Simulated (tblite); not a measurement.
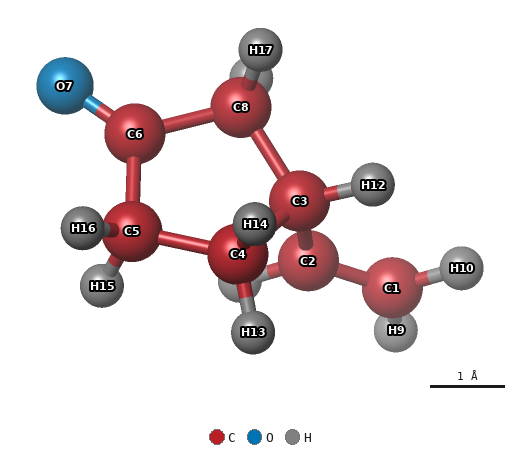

Fig. 1: The input geometry (ball-and-stick view, seen at a tilt; atoms are numbered from 1 in the order of the input). Bond lengths as drawn: C–C 1.32 to 1.54 Å, C–H 1.08 to 1.09 Å and C–O 1.20 Å.

# Molecular dynamics, with input and output: C7H10O

System: C7H10O.
Method: GFN2-xTB Langevin dynamics, gas phase (tblite 0.8.0).

### The input
```
{"job": {"kind": "md", "xc": "GFN2-xTB", "basis": "xTB", "temperature": 200, "steps": 2000, "every": 50}, "charge": 0, "multiplicity": 1}
C      2.703517    -0.097277    -0.338186
C      1.426394     0.233016    -0.350586
C      0.349737    -0.536034     0.352637
C     -0.751691    -0.983935    -0.626631
C     -1.672290     0.225518    -0.760939
C     -1.533703     0.986490     0.541505
O     -2.207356     1.919540     0.886459
C     -0.401717     0.370446     1.334564
H      3.449730     0.484052    -0.852092
H      3.058596    -0.967374     0.190088
H      1.095336     1.115131    -0.882057
H      0.797614    -1.394489     0.858306
H     -0.336240    -1.302644    -1.581652
H     -1.299189    -1.823034    -0.194610
H     -1.354997     0.886480    -1.570519
H     -2.713986    -0.034604    -0.947712
H     -0.845803    -0.212739     2.144670
H      0.227287     1.137774     1.785096
```

The first line tells a small driver script what to run in tblite; the rest is the geometry in Å.

Hardware: 1 CPU thread, shared host.

Run as:
```bash
OMP_NUM_THREADS=1 python <driver script> task.json out
```

### What the program printed
```
t/fs     T/K      E/eV
    0.0   169.6   -656.47480
   25.0   137.7   -656.26815
   50.0   161.0   -656.28695
   75.0   113.2   -656.10639
  100.0   193.0   -656.19722
  125.0   198.4   -656.11363
  150.0   253.8   -656.14063
  175.0   194.4   -656.01811
  200.0   324.9   -656.18036
  225.0   266.6   -656.00921
  250.0   222.1   -656.03463
  275.0   207.2   -656.13034
  300.0   239.7   -656.20290
  325.0   170.6   -656.00586
  350.0   196.9   -656.08765
  375.0   242.3   -656.13532
  400.0   219.9   -656.00286
  425.0   181.1   -656.09286
  450.0   151.1   -656.15402
  475.0   188.7   -656.17888
  500.0   226.4   -656.21251
  525.0   207.8   -656.13838
  550.0   166.1   -656.02248
  575.0   212.9   -656.11407
  600.0   175.3   -656.05812
  625.0   142.3   -655.96792
  650.0   206.1   -656.02444
  675.0   196.1   -655.96529
  700.0   239.9   -655.93706
  725.0   232.6   -655.85570
  750.0   301.9   -655.97222
  775.0   240.5   -655.82661
  800.0   240.0   -655.94461
  825.0   207.6   -655.87718
  850.0   322.7   -655.99357
  875.0   209.7   -655.87758
  900.0   225.7   -655.84360
  925.0   180.3   -655.94609
  950.0   191.5   -656.07943
  975.0   173.5   -656.06553
 1000.0   199.6   -656.15020
```

### Trajectory as extended XYZ (Å, eV, eV/Å), 6 of the 41 frames kept, from step=0 to step=40
```
18
Properties=species:S:1:pos:R:3:forces:R:3 step=0 time_fs=0.0 energy=-656.47480 temperature=169.6
C     2.7035   -0.0973   -0.3382    0.0016  -0.0001  -0.0035
C     1.4264    0.2330   -0.3506   -0.0027  -0.0007  -0.0008
C     0.3497   -0.5360    0.3526   -0.0020   0.0019   0.0058
C    -0.7517   -0.9839   -0.6266   -0.0038   0.0028  -0.0011
C    -1.6723    0.2255   -0.7609   -0.0008   0.0022  -0.0006
C    -1.5337    0.9865    0.5415   -0.0024  -0.0038  -0.0056
O    -2.2074    1.9195    0.8865   -0.0012   0.0018  -0.0045
C    -0.4017    0.3704    1.3346   -0.0029   0.0041   0.0015
H     3.4497    0.4841   -0.8521    0.0034  -0.0002  -0.0026
H     3.0586   -0.9674    0.1901    0.0008  -0.0034  -0.0041
H     1.0953    1.1151   -0.8821   -0.0012   0.0016  -0.0019
H     0.7976   -1.3945    0.8583    0.0021  -0.0008   0.0043
H    -0.3362   -1.3026   -1.5817    0.0039   0.0020   0.0009
H    -1.2992   -1.8230   -0.1946   -0.0013  -0.0031  -0.0036
H    -1.3550    0.8865   -1.5705    0.0018  -0.0017   0.0053
H    -2.7140   -0.0346   -0.9477    0.0060  -0.0009   0.0041
H    -0.8458   -0.2127    2.1447   -0.0010  -0.0018  -0.0008
H     0.2273    1.1378    1.7851   -0.0004   0.0000   0.0070
18
Properties=species:S:1:pos:R:3:forces:R:3 step=8 time_fs=200.0 energy=-656.18036 temperature=324.9
C     2.6009   -0.5851    0.5822    0.1607  -1.1114   0.6109
C     1.4543   -0.0916    0.1784   -0.3340   0.6428  -0.3024
C     0.1524   -0.7340    0.5550    0.8103  -0.0859  -0.7287
C    -0.5970   -1.1741   -0.6884   -1.1105   0.8619  -0.7634
C    -1.4004    0.0862   -1.1386    0.5372  -1.0875   0.1644
C    -1.6579    0.8353    0.1524    0.0656   0.1410  -0.3862
O    -2.3535    1.8110    0.2425   -0.0548  -0.0700   0.2696
C    -0.8054    0.2264    1.2457   -0.2846  -0.5625   0.6444
H     3.4960   -0.0710    0.3230    0.5948  -0.1479   0.0370
H     2.6530   -1.5429    1.1738    0.0986   1.3065  -0.6581
H     1.4551    0.8204   -0.4486   -0.2382  -0.5847   0.5296
H     0.4391   -1.6392    1.0888   -0.2874   0.1237   0.6047
H     0.0195   -1.4922   -1.4975    0.8281  -0.2161  -0.4557
H    -1.2718   -2.0028   -0.5135   -0.2827  -0.0816   0.4209
H    -0.7609    0.6881   -1.8055   -0.4375  -0.0345   0.2569
H    -2.3064   -0.2243   -1.6702    0.1065   0.4376   0.1095
H    -1.3828   -0.4240    1.9326   -0.2292   0.6807  -0.2503
H    -0.3469    1.0205    1.8436    0.0570  -0.2121  -0.1032
18
Properties=species:S:1:pos:R:3:forces:R:3 step=16 time_fs=400.0 energy=-656.00286 temperature=219.9
C     2.8819   -1.0294    0.7937   -1.1961   0.9400   0.0708
C     1.6701   -0.4456    0.6847    2.1366   0.3513   0.4223
C     0.3227   -1.0372    0.6473   -0.9328  -0.4603  -0.7260
C    -0.1364   -1.1117   -0.8809   -0.2315  -0.6350   1.6471
C    -0.8340    0.1844   -1.1597   -1.2248   0.6288  -0.3126
C    -1.3041    0.7517    0.1824   -0.3634  -1.0777  -0.7839
O    -2.1538    1.5749    0.3367   -0.1884   0.9520   0.0082
C    -0.7742   -0.1379    1.2616   -0.2926  -1.3045  -0.6454
H     3.8093   -0.4451    0.7844   -0.6314  -0.3010  -0.0545
H     2.9896   -2.0778    0.9575    0.0210  -0.3920  -0.0513
H     1.6895    0.6438    0.5789   -0.1923  -0.2686  -0.0729
H     0.2322   -2.0636    1.0708    0.5388   0.6467  -0.1277
H     0.6965   -1.1409   -1.5344    0.8470  -0.7385  -0.4826
H    -0.7574   -2.0305   -0.9233    0.1604   0.7459  -0.5176
H    -0.1730    0.9123   -1.5975    0.6019   0.3504  -0.0458
H    -1.6380    0.1144   -1.9298    0.1440  -0.0865   0.7916
H    -1.6674   -0.7963    1.4184    0.5467   0.3746   0.2878
H    -0.5354    0.3645    2.1692    0.2570   0.2742   0.5926
18
Properties=species:S:1:pos:R:3:forces:R:3 step=24 time_fs=600.0 energy=-656.05812 temperature=175.3
C     2.4608   -0.8960    1.5661   -1.1479  -1.0331  -0.2550
C     1.5250   -0.3809    0.8017   -0.8040   0.6040  -0.2489
C     0.2582   -1.0978    0.3787    0.2273   0.5621  -0.2974
C    -0.0474   -0.8882   -1.1528   -0.9888  -0.2813   1.8719
C    -0.7934    0.4784   -1.1462   -0.4711  -2.3721  -1.8254
C    -1.3966    0.5881    0.1766   -1.2973   0.4887   1.9285
O    -2.0781    1.5114    0.5541   -0.0566   0.0232  -0.1336
C    -1.0107   -0.5688    1.0742    0.2005  -0.6743   0.0013
H     3.3091   -0.3532    1.8042    1.3038   0.6879   0.5165
H     2.3555   -1.8980    1.9432    0.2106  -0.1347   0.0572
H     1.6480    0.6583    0.5100   -0.2057  -0.1351  -0.2434
H     0.3966   -2.1125    0.6821    0.1076  -0.9633  -0.2371
H     0.8623   -0.9275   -1.7043    0.4130   0.0991  -0.5895
H    -0.7224   -1.7189   -1.4242    0.2886   0.4485  -0.2414
H    -0.0739    1.2399   -1.2356    0.5871   1.1695  -0.5275
H    -1.5994    0.4989   -1.9488    1.0883   0.3456   0.8023
H    -1.8139   -1.3734    1.1356    0.8321   1.0231  -0.2954
H    -0.7821   -0.2712    2.1066   -0.2877   0.1422  -0.2829
18
Properties=species:S:1:pos:R:3:forces:R:3 step=32 time_fs=800.0 energy=-655.94461 temperature=240.0
C     2.4753   -1.0084    1.2040    1.4514  -2.0270   2.2050
C     1.5326   -0.5729    0.4583   -1.6813   0.5524  -1.4464
C     0.1977   -1.2335    0.4036    0.5769   0.0595  -0.8108
C    -0.3813   -1.0940   -1.0498    1.0495  -0.5936   0.6192
C    -0.8642    0.3738   -1.0937   -1.1770  -0.9303   0.3459
C    -1.2874    0.6405    0.3566    0.5863  -1.0842   0.0407
O    -1.9117    1.5358    0.8204   -0.8188   1.4596  -0.2634
C    -0.7719   -0.4679    1.2508    0.4204   0.7758   1.2139
H     3.4302   -0.5681    1.2443    0.8572   0.3961   0.1025
H     2.3413   -1.9028    1.8677    0.1215   0.9359  -0.6824
H     1.6457    0.2544   -0.2048    0.2537   0.5375  -0.1287
H     0.4012   -2.2386    0.7631   -0.6207  -0.3731  -0.2263
H     0.4486   -1.2870   -1.7626   -0.6237   0.0712   0.2170
H    -1.1386   -1.9106   -1.1585    0.2268   1.1337  -0.2220
H    -0.1712    1.1181   -1.4685    0.4376  -0.1713   0.2411
H    -1.7291    0.4720   -1.7533   -0.1857   0.0049   0.0946
H    -1.5506   -1.1167    1.6183   -0.5663  -0.0618  -0.0461
H    -0.3396    0.0247    2.1949   -0.3078  -0.6854  -1.2537
18
Properties=species:S:1:pos:R:3:forces:R:3 step=40 time_fs=1000.0 energy=-656.15020 temperature=199.6
C     2.7740   -1.2214    0.9756    0.5156   1.1264  -0.4293
C     1.6747   -0.5952    0.6019   -1.3443  -0.9604  -0.0204
C     0.3403   -1.2997    0.3201    0.3214   0.9198  -0.2390
C    -0.1513   -0.9476   -1.1262   -0.1838  -1.3619   0.5296
C    -0.8763    0.3901   -0.9774    0.9935  -0.1177   0.1348
C    -1.4403    0.4065    0.4004   -1.8451   0.2322   1.0855
O    -2.3297    1.1273    0.8377    1.3540  -0.8268  -0.7303
C    -0.7782   -0.6994    1.1933    0.5444  -0.0244   0.0858
H     3.7207   -0.6912    1.0893   -0.3925  -0.0526   0.1554
H     2.8615   -2.2743    1.0626   -0.2165  -0.5915   0.0509
H     1.5098    0.4606    0.5033    0.7171   0.3251   0.0442
H     0.4077   -2.3524    0.5650    0.2122  -0.2986  -0.4777
H     0.6399   -0.9367   -1.8900   -0.2161   0.0135   0.4004
H    -0.8575   -1.7930   -1.3587    0.3720   0.9806  -0.2192
H    -0.1571    1.2235   -0.9541   -0.0397  -0.1317  -0.3669
H    -1.5797    0.5509   -1.7624   -0.5625   0.2816  -0.3929
H    -1.5090   -1.4613    1.4991    0.1236   0.3506  -0.0932
H    -0.2885   -0.2953    2.0722   -0.3533   0.1359   0.4821
```

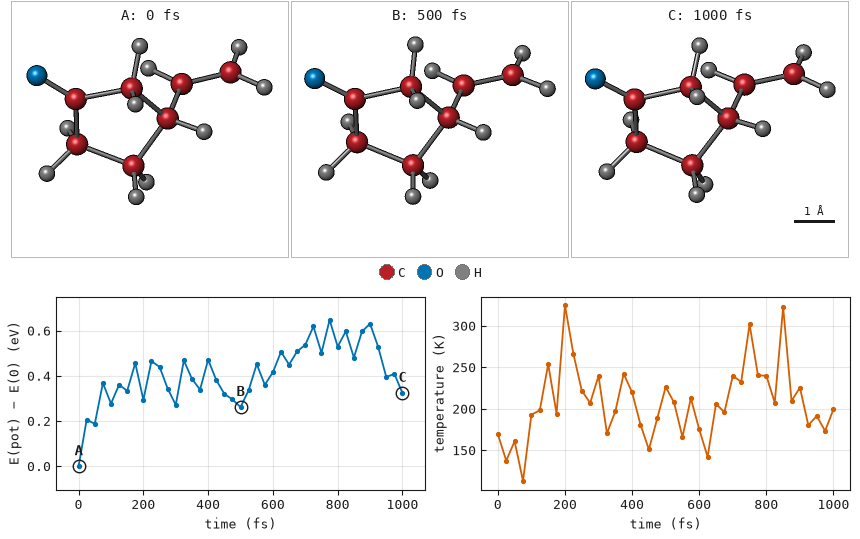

Fig. 2: Frames of the molecular dynamics (ball-and-stick, seen at a tilt) above the curves, on which the letters mark them. The trajectory kept here has 41 frames over 1000 fs. The temperature starts at 170 K, ranges from 113 to 325 K and averages 214 K over the second half. The potential energy ends 0.325 eV above its first value. After an unweighted best fit of the last frame on the first, the root-mean-square displacement is 0.12 Å, and O7 has moved furthest (0.26 Å).

### Summary

```json
{"quantity": "outcome", "value": "finished"}
{"quantity": "mean temperature over the second half", "value": "214 K"}
{"quantity": "trajectory", "value": "41 frames kept, 1000 fs"}
{"quantity": "wall time", "value": "36 s"}
{"quantity": "peak memory", "value": "0.18 GiB"}
```

Hardware used: one thread of Intel Xeon at 2.5 GHz. The machine was shared with other jobs.
